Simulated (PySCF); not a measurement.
```xyz
22

C     2.8900   -0.6012    0.2157
N     1.9322    0.4766    0.3361
N     0.6377    0.0961   -0.0834
C    -0.0641    1.2497   -0.6171
C    -1.3585    0.7973   -1.2832
C    -2.2404    0.0761   -0.2694
C    -1.4536   -1.0767    0.3448
C    -0.1516   -0.5590    0.9461
H     2.7086   -1.4505    0.8898
H     2.8559   -0.9615   -0.8107
H     3.8804   -0.1981    0.4214
H     1.9252    0.8470    1.2922
H    -0.2917    1.9850    0.1766
H     0.5991    1.7249   -1.3418
H    -1.8779    1.6621   -1.6992
H    -1.1141    0.1159   -2.0989
H    -2.5405    0.7742    0.5163
H    -3.1450   -0.2984   -0.7518
H    -2.0403   -1.5749    1.1191
H    -1.2133   -1.8060   -0.4303
H     0.4272   -1.3958    1.3473
H    -0.3757    0.1366    1.7796
```

Geometry: GFN2-xTB.

Theory: PBE0/pcSseg-1, SCF density, gas phase, non-relativistic (PySCF).

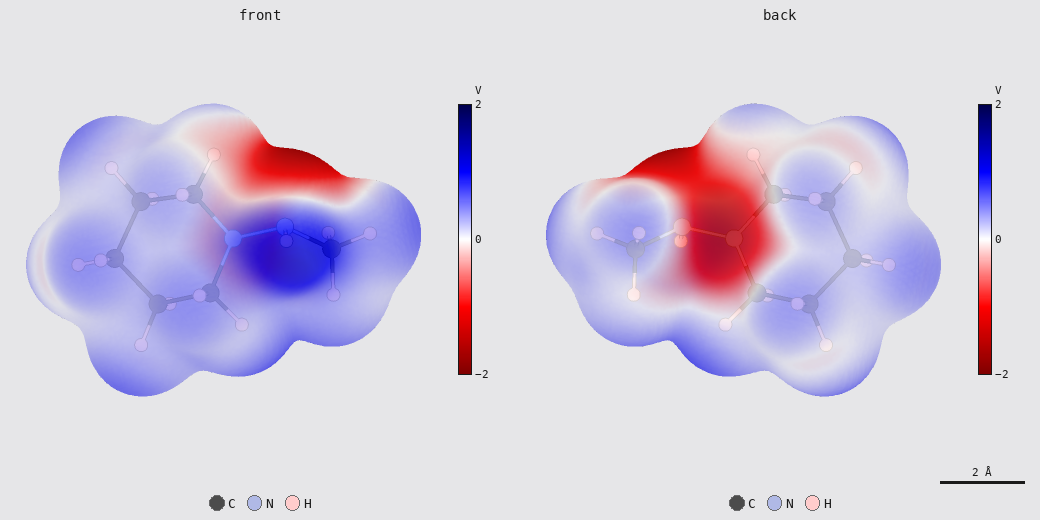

C$_{6}$H$_{14}$N$_{2}$ (SMILES CNN1CCCCC1). The molecular electrostatic potential painted on the density surface at 0.002 e/bohr³, seen from the front and from behind; the colour scale runs from red (negative) to blue (positive).

Which sites attract a positive test charge, and which a negative one?

Answer. A positive charge is drawn to the negative regions and a negative charge to the positive ones. The most negative region (about −1.6 V) lies over N2, the most positive (about +1.2 V) over H12. N2 is a likely acceptor of a hydrogen bond.

How polar is the molecule by this calculation?

Answer. Its dipole moment is 1.21 D.

Time and hardware: the PBE0/pcSseg-1 NMR shielding run behind this (22 atoms in its input) needed 2.3 min (wall time) on one thread (processor not recorded).
